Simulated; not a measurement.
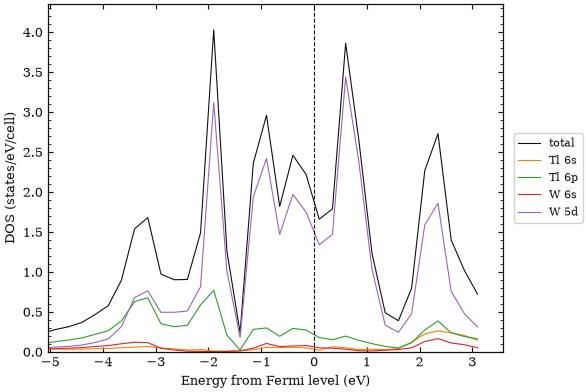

Density of states. Energies are counted from the Fermi level. The partial curves are projected on Löwdin-orthogonalised atomic shells.

Input of the run:

```
crystal:
  lattice:
    - [3.47715392, 0.0, 0.0]
    - [0.0, 3.47715392, 0.0]
    - [0.0, 0.0, 3.47715392]
  atoms:
    - { symbol: Tl, position: [0.5, 0.5, 0.5] }
    - { symbol: W, position: [0.0, 0.0, 0.0] }
  symmetry: { tolerance: 0.0003 }
kpoints:
  mp_grid: { grid: [10, 10, 10], shift: [0, 0, 0] }
  band_path:
    path:
      - [0.0, 0.0, 0.0]
      - [0.0, 0.5, 0.0]
      - [0.5, 0.5, 0.0]
      - [0.0, 0.0, 0.0]
      - [0.5, 0.5, 0.5]
      - [0.0, 0.5, 0.0]
      - [0.5, 0.5, 0.5]
      - [0.5, 0.5, 0.0]
    npoints: 20
magnetization:
  spin_polarized: false
scf:
  occupations: { method: cold, width: 0.2514 }
  lower_state_search: "off"
  max_iter: 200
hamiltonian:
  pseudopotentials: { kind: paw }
  xc: r2scan
basis:
  ecutwfc: 500
  fft_grid_basis: typed
output:
  forces: true
  stress: true
  eigenvalues: true
  bader: true
  populations: true
  elf: true
  write_potential: true
  volumetric_format: npy
  dos:
    e_range: [-12, 8]
    de: 0.05
    projected: { site_lists: { Tl: [Tl], W: [W] } }
  write_density: true
checkpoint:
  read: saved_state
```

Launched with:
```bash
dft run input.yaml --threads 1 --pin off --max-ram 2560MiB --backend cpu --events-out ev --progress --plain --runs-dir out
```

What is the density of states at the Fermi level?

It is a metal. The density of states at the Fermi level is about 1.9 per eV and cell (mean within 0.25 eV), or 0.97 per atom.

What carries the states at the Fermi level?

By projected weight, the states within 0.3 eV of the Fermi level are W 5d (80 %).

The structure was built from a prototype or by substitution, so it need not be a known phase. The cell is at −16 GPa in this functional. Spin-orbit coupling is left out, which matters for Tl and W.

The calculation behind this (2 atoms in its input) took 18 s (wall time) on one thread of Arm Neoverse V2, with a peak memory of 0.43 GiB. The host was shared, so the time is rough. The program was a development build.
